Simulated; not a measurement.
# Which axis? Three views of LaBi

LaBi (space group Cmcm, No. 63), with a = 5.030 Å, b = 6.102 Å and c = 8.405 Å. This is the relaxed structure, by PBEsol.

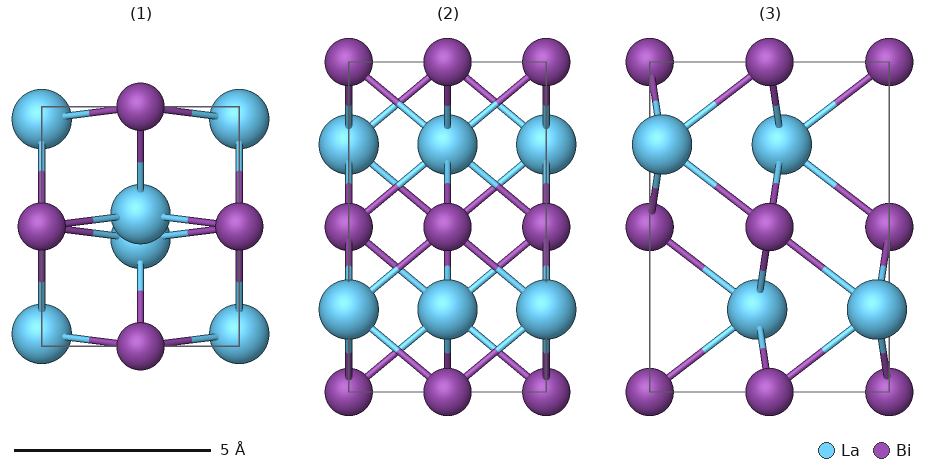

**Panel (1) looks down which axis?** Down c: its outline is spanned by a and b (5.03 by 6.10 Å), which the scale bar confirms.

**Panel (2) looks down which axis?** Down b: its outline is spanned by a and c (5.03 by 8.41 Å), which the scale bar confirms.

**Panel (3) looks down which axis?** Down a: its outline is spanned by b and c (6.10 by 8.41 Å), which the scale bar confirms.

Atoms that lie behind one another merge in such a view: the 18 balls drawn show at 13 places down a, 15 places down b and 10 places down c.

This arrangement was built for the calculation; it isn't taken from a measured crystal.

Run time: 2.1 min on 4 threads of Arm Neoverse V2, shared host (cell relaxation, PBEsol, LaBi, 4 atoms, k-mesh 10×10×6, cutoff 420 eV).
